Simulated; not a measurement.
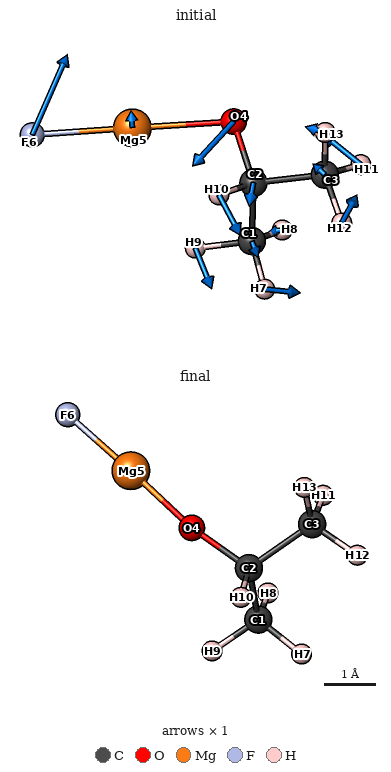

The structure of C3H7FMgO (coarse preliminary run) before (top) and after (bottom) a relaxation, at one scale. The blue arrows give the displacements, at their true length.

The picture is a ball-and-stick view, seen at a tilt.

The start comes from a force field.

These are results of RKS PBE-D4/def2-SVP, not measurements.

The input:
```yaml
crystal:
  periodic: [false, false, false]
  atoms:
    - {symbol: C, position_ang: [-0.827100, -0.364200, 0.854400]}
    - {symbol: C, position_ang: [0.304100, -0.028200, -0.078500]}
    - {symbol: C, position_ang: [1.238500, -1.207600, -0.141200]}
    - {symbol: O, position_ang: [-0.083700, 0.259900, -1.369600]}
    - {symbol: Mg, position_ang: [-0.898400, 2.099300, -1.279800]}
    - {symbol: F, position_ang: [-1.628100, 3.941600, -1.159900]}
    - {symbol: H, position_ang: [-0.491400, -0.523000, 1.878100]}
    - {symbol: H, position_ang: [-1.407900, -1.180900, 0.466500]}
    - {symbol: H, position_ang: [-1.550700, 0.575800, 0.918100]}
    - {symbol: H, position_ang: [0.854500, 0.866100, 0.328800]}
    - {symbol: H, position_ang: [0.746500, -2.113300, -0.495900]}
    - {symbol: H, position_ang: [1.687000, -1.417100, 0.904600]}
    - {symbol: H, position_ang: [2.077100, -0.943200, -0.810700]}
basis:
  gaussian: {orbitals: def2-SVP}
hamiltonian: {xc: pbe, dispersion: d4}
relax: {f_tol: 0.03, max_steps: 200}
```

Launched with:
```bash
dft run in.yaml --threads 4 --pin off --events-out ev --progress --plain --max-ram 11315MiB
```

Q: Summarise the run.

A: The largest move after the best rigid fit is that of F6, 1.81 Å. Largest moves by element: F 1.81 Å, O 1.33 Å, H 0.98 Å, C 0.53 Å, Mg 0.36 Å. Some distances before and after: C1–Mg5 3.260 → 3.878 Å, O4–Mg5 2.014 → 1.784 Å, Mg5–F6 1.985 → 1.774 Å, C1–H9 1.188 → 1.109 Å. Among the angles between lasting bonds that change: C2–O4–Mg5 105.2° → 164.9°, H7–C1–H8 113.3° → 108.0°, C1–C2–O4 114.6° → 110.9°. Among other motions, torsion angles change about C2–O4 by about 130°. After 19 accepted moves (21 points after the start) the energy has fallen by 101.5 kJ/mol. The largest force component goes from 2.9 to 0.015 eV/Å. The line search rejected the trial steps at points 19, 20 of the run, counted from 0. The forces were under the threshold at step 14 (counted from 0), but the run went on from there.

Run time: the run behind this (13 atoms in its input) took 35 s (wall time) on 4 threads of Arm Neoverse V1. The host was shared, and the program was a development build.
